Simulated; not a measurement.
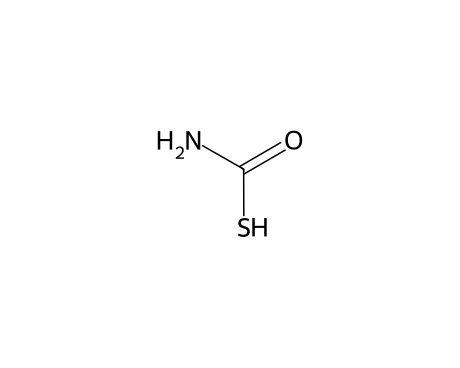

The drawing above gives the connectivity. The geometry was computed by an optimisation with PBE0-D4/def2-TZVP.

What does the molecule look like in three dimensions?

The molecule is CH₃NOS. As SMILES it reads `NC(=O)S`. It has no ring. Among its groups: amide. Coordination, clear cases only: 1 C trigonal planar; 1 S bent.

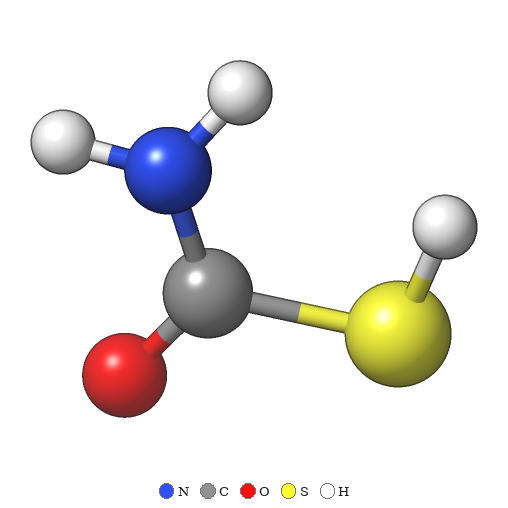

Time and hardware: the PBE0-D4/def2-TZVP relaxation behind this (7 atoms in its input) needed 20 s of wall time on 2 threads of Arm Neoverse V2. The host was shared with other jobs. The program was a development build.
